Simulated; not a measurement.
The calculation's input:

```
crystal:
  periodic: [false, false, false]
  atoms:
    - {symbol: C, position_ang: [-0.275660, -1.631184, 0.872579]}
    - {symbol: C, position_ang: [0.488382, -0.286538, -1.828931]}
    - {symbol: Sn, position_ang: [1.810080, -1.202668, -0.266241]}
    - {symbol: Sn, position_ang: [-0.292046, 0.891655, -0.118592]}
    - {symbol: H, position_ang: [-0.329510, -2.642095, 0.429756]}
    - {symbol: H, position_ang: [0.982024, 0.274631, -2.635995]}
    - {symbol: H, position_ang: [1.555365, 0.656995, 0.562240]}
    - {symbol: H, position_ang: [-1.311359, -1.255411, 0.742844]}
    - {symbol: H, position_ang: [-0.085942, -1.712596, 1.951939]}
    - {symbol: H, position_ang: [-0.266265, -0.976050, -2.234468]}
basis:
  gaussian:
    orbitals: def2-TZVPD
hamiltonian:
  xc: pbe0
output: {forces: true, orbitals: {seedname: orbitals}}
```

Launched as:

```sh
dft run input.yaml --threads 2 --pin off --max-ram 4350MiB --events-out events.jsonl --progress --plain --runs-dir runs
```

Geometry: B3LYP-D3(BJ)/def2-SVP; core potentials replace the inner electrons of Sn.

Method: isolated molecule in a Gaussian basis; Kohn-Sham density functional theory, functional PBE0.

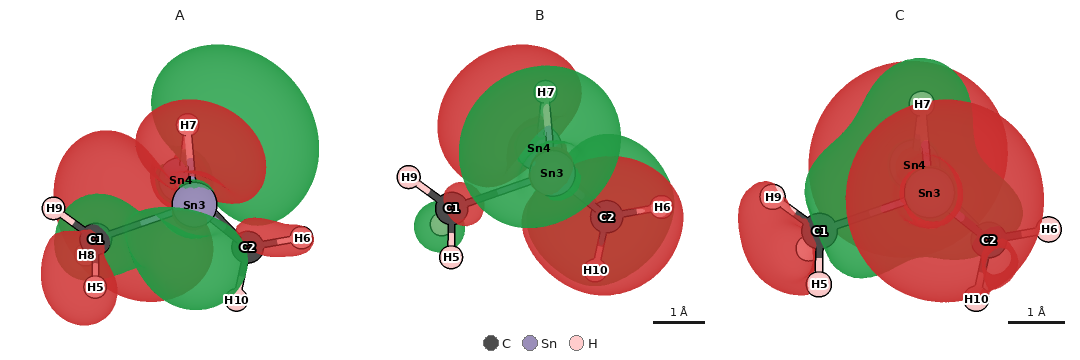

C2H6Sn2. Three frontier orbitals at ±0.06 Å⁻³ᐟ² (green and red are the two phases), in no order.

Question: Order the three orbitals by energy and name them.

Answer: C is the HOMO−1 (−6.84 eV). It lies mainly on Sn3 (about 40 %), Sn4 (about 35 %) and C1 (about 10 %). B is the HOMO (−5.83 eV). By Hirshfeld shares it lies mainly on C2 (about 35 %), Sn3 (about 30 %) and Sn4 (about 25 %). A is the LUMO (−1.75 eV). It lies mainly on Sn4 (about 65 %) and Sn3 (about 15 %).

Question: What is the HOMO–LUMO gap?

Answer: 4.08 eV between the orbital energies.

Time and hardware: the run behind this (10 atoms in its input) took 11 s (wall time) on 2 threads of Intel Xeon at 2.7 GHz. The host was shared with other jobs. The program was a development build.
